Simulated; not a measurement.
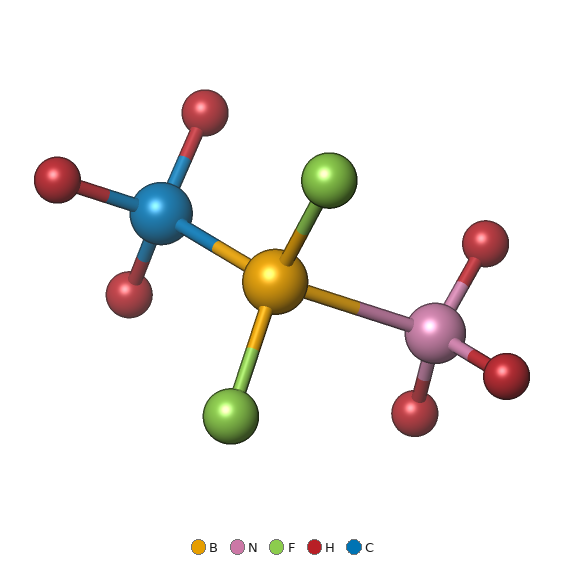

The picture shows a molecular structure as a ball-and-stick model.

The computed structure is the end point of a PBE0-D4/def2-TZVP optimisation.

Description:

The molecule is CH₆BF₂N. This geometry has Cs symmetry. Coordination: 1 B tetrahedral; 1 N tetrahedral; 1 C tetrahedral.

More results for the same structure follow; atom numbers are the same in all pictures, views and colours differ.

### Shape

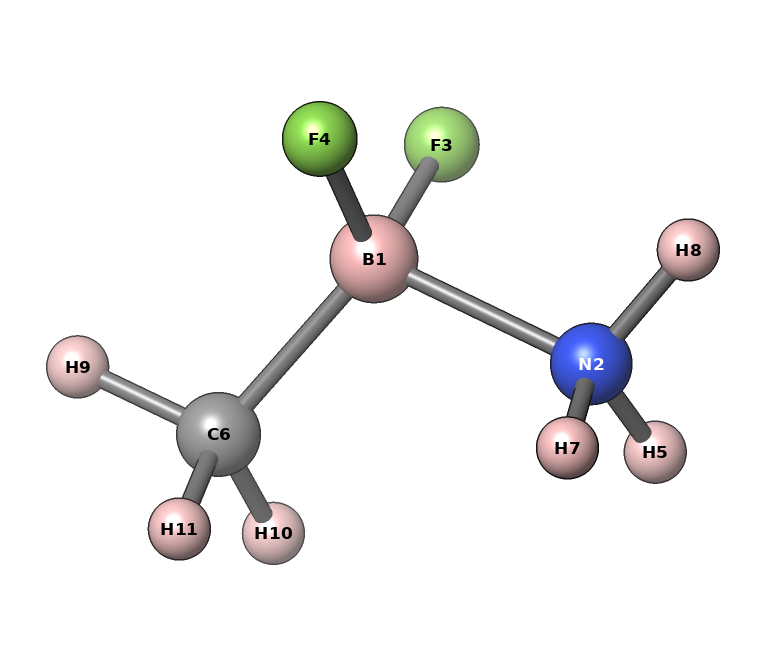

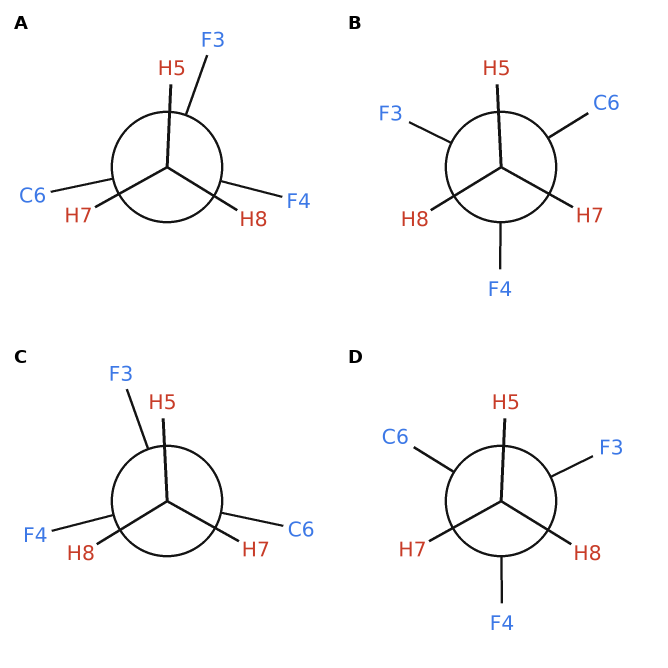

Atoms fade into the background with distance from the viewer. Bonds that would overlap in a projection are set slightly apart.

**Which Newman projection shows the view along N2–B1, with N2 in front?**

B. The torsion angle H5–N2–B1–F3 is −61°, synclinal (gauche).

### Electronic properties

Properties computed with RKS PBE0-D4/def2-TZVP.

Predict the main results.

- dipole moment: 5.58 D
- dispersion correction: −13.3 kJ/mol

### Charges

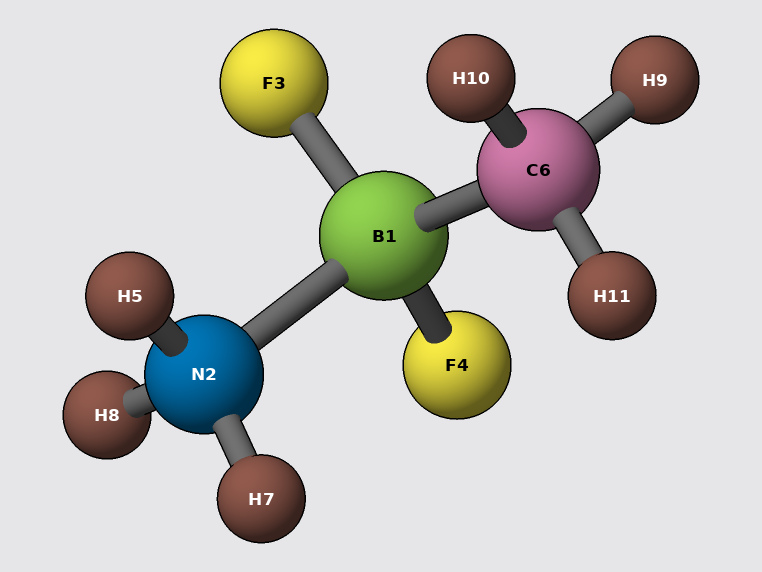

The questions are on Mulliken charges. Properties computed with RKS PBE0-D4/def2-TZVP.

**Which atom carries the highest charge (most positive or least negative)?**

B1 (0.39 e).

**And the lowest?**

C6 (−0.49 e).

Give the Mulliken charges atom by atom.

```tsv
atom	value (e)
B1	0.39
N2	−0.44
F3	−0.33
F4	−0.33
H5	0.28
C6	−0.49
H7	0.28
H8	0.29
H9	0.14
H10	0.11
H11	0.11
```

### Vibrations

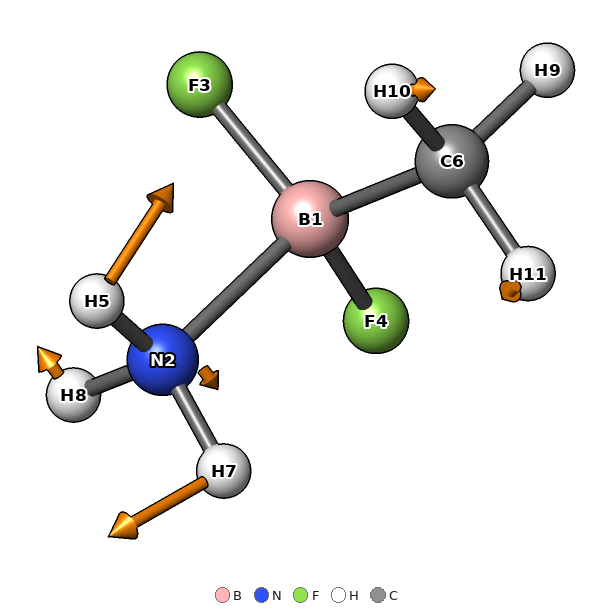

The arrows show one normal mode. Harmonic vibrations computed with RKS PBE0-D4/def2-TZVP at a stationary point of the same level.

**What kind of motion is it?**

Mostly B–N–H bending.

**At what wavenumber does it lie?**

784 cm⁻¹; it is mode 10 of 27 counted from the lowest.

Mulliken values depend strongly on the basis set and can even reverse the polarity of a bond.

Wall time of the runs with 11 atoms in the input: PBE0-D4/def2-TZVP, 71 s; PBE0-D4/def2-TZVP vibrational analysis, 1.7 min. They ran on 4 threads of Arm Neoverse V2. Launch command: `dft run in.yaml --threads 4 --pin off --events-out ev --progress --plain --max-ram 9574MiB`. The times give a sense of scale, and aren't a controlled comparison. The hosts were shared with other jobs. The program was a development build.
